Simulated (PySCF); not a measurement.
**Run report: C4H3F3O3, NMR shielding calculation**

- system: C4H3F3O3
- method: GIAO revPBE/pcSseg-0 NMR shielding, non-relativistic, gas phase (PySCF 2.14.0)

The geometry comes from this level: GFN2-xTB. It belongs to a series of runs on one base structure; here: revPBE/pcSseg-0; aux def2-qzvpp-jkfit. Figures and captions count atoms from 1; the log counts them from 0 in places.

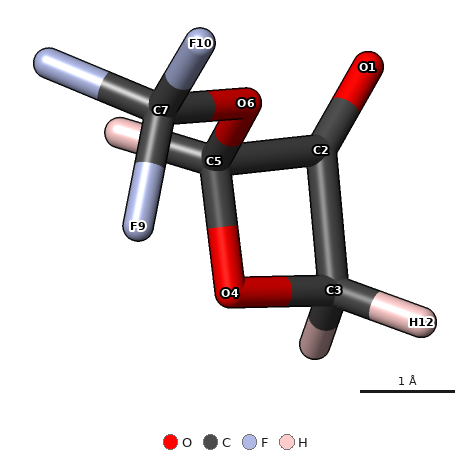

*The structure as given in the input (stick view, seen at a tilt; atoms are numbered from 1 in the order of the input).*

Bond lengths as drawn: C–C 1.51 to 1.54 Å, C–F 1.32 to 1.34 Å, C–H 1.09 to 1.10 Å and C–O 1.18 to 1.44 Å.

The input
```
{"job": {"kind": "nmr", "xc": "revPBE", "basis": "pcSseg-0", "pop": true, "scf": {"aux": "def2-qzvpp-jkfit"}}, "charge": 0, "multiplicity": 1}
O      0.608660     2.249134     0.929095
C      0.812622     1.162602     0.506989
C      1.930662     0.147063     0.512592
O      1.144618    -0.720442    -0.318597
C      0.028809     0.140919    -0.339996
O     -1.094563    -0.362842     0.358559
C     -1.828767    -1.269819    -0.282449
F     -2.276499    -0.835146    -1.471823
F     -1.188191    -2.413300    -0.532197
F     -2.890410    -1.562388     0.453585
H      2.862783     0.454846     0.032764
H      2.142740    -0.294660     1.490250
H     -0.256853     0.443272    -1.356500
```

The first line tells a small driver script what to run in PySCF; the rest is the geometry in Å.

Command:
```bash
OMP_NUM_THREADS=1 python <driver script> task.json out
```

What the program printed
```
final grid: 129384 points
cycle   1  E = -677.2303681465  dE =  2.078e+00  |g| = 1.341e+00  |ddm| = 4.207e+00
cycle   2  E = -675.5373915974  dE =  1.693e+00  |g| = 3.252e+00  |ddm| = 5.497e+00
cycle   3  E = -677.5253186017  dE = -1.988e+00  |g| = 5.627e-01  |ddm| = 4.477e+00
cycle   4  E = -677.5828493721  dE = -5.753e-02  |g| = 1.569e-01  |ddm| = 6.938e-01
cycle   5  E = -677.5864689450  dE = -3.620e-03  |g| = 6.549e-02  |ddm| = 1.858e-01
cycle   6  E = -677.5872748132  dE = -8.059e-04  |g| = 1.757e-02  |ddm| = 8.331e-02
cycle   7  E = -677.5873329744  dE = -5.816e-05  |g| = 5.435e-03  |ddm| = 2.060e-02
cycle   8  E = -677.5873386880  dE = -5.714e-06  |g| = 1.549e-03  |ddm| = 5.985e-03
cycle   9  E = -677.5873391228  dE = -4.348e-07  |g| = 4.571e-04  |ddm| = 2.111e-03
cycle  10  E = -677.5873391561  dE = -3.329e-08  |g| = 1.630e-04  |ddm| = 5.682e-04
cycle  11  E = -677.5873391608  dE = -4.765e-09  |g| = 3.606e-05  |ddm| = 2.437e-04
cycle  12  E = -677.5873391611  dE = -2.510e-10  |g| = 1.616e-05  |ddm| = 6.141e-05
converged SCF energy = -677.5873391611

GIAO shielding tensors (ppm)
atom      isotropic    diamagn.    paramagn.     s11        s22        s33       span
  0 O     -378.261     391.881    -770.142  -1010.116   -442.111    317.446   1327.563
  1 C      -16.043     254.454    -270.498   -102.646    -26.793     81.308    183.954
  2 C       90.672     245.701    -155.029     36.774     93.060    142.183    105.409
  3 O      267.937     400.215    -132.278    185.307    269.007    349.496    164.190
  4 C       64.192     246.766    -182.573     20.786     59.824    111.967     91.181
  5 O      176.136     406.413    -230.277    145.350    167.289    215.768     70.418
  6 C       42.298     236.234    -193.935     38.440     42.487     45.968      7.528
  7 F      250.334     473.994    -223.661    166.889    227.787    356.325    189.436
  8 F      226.492     474.218    -247.725    161.060    194.839    323.578    162.518
  9 F      235.761     469.123    -233.362    169.468    210.608    327.207    157.739
 10 H       27.192      27.111       0.081     23.674     25.807     32.095      8.420
 11 H       26.855      26.650       0.205     23.214     24.886     32.466      9.252
 12 H       26.342      29.252      -2.911     22.084     28.417     28.524      6.440
```

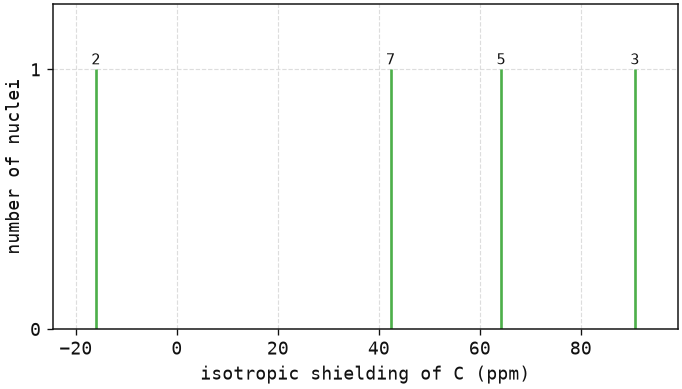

*Isotropic shieldings of the carbon nuclei in this fixed geometry, labelled by atom number; shielding grows to the right, so chemical shift grows to the left.*

The least shielded is C2 (−16.0 ppm), the most shielded C3 (90.7 ppm).

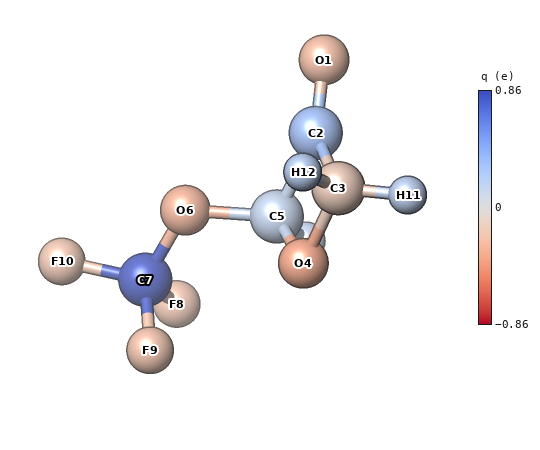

*IAO charges, as the colour of each atom (ball-and-stick view, seen at a tilt; atoms are numbered from 1 in the order of the input).*

By element: O −0.36 to −0.26, C −0.14 to +0.82, F −0.25 to −0.23 and H +0.16 to +0.17 e.

Results in brief

```json
{"quantity": "outcome", "value": "converged"}
{"quantity": "total energy", "value": "−677.587339 hartree"}
{"quantity": "HOMO", "value": "−6.92 eV"}
{"quantity": "LUMO", "value": "−3.10 eV"}
{"quantity": "dipole moment", "value": "2.68 D"}
{"quantity": "isotropic shielding, O", "value": "−378.3 to 267.9 ppm"}
{"quantity": "isotropic shielding, C", "value": "−16.0 to 90.7 ppm"}
{"quantity": "isotropic shielding, F", "value": "226.5 to 250.3 ppm"}
{"quantity": "isotropic shielding, H", "value": "26.3 to 27.2 ppm"}
{"quantity": "hardware", "value": "1 CPU thread, shared host"}
{"quantity": "wall time", "value": "16 s"}
{"quantity": "peak memory", "value": "0.48 GiB"}
```

Remarks

Settings chosen away from the usual ones: revPBE/pcSseg-0; aux def2-qzvpp-jkfit.

Hardware: one thread of Arm Neoverse V1. The machine was shared with other jobs.
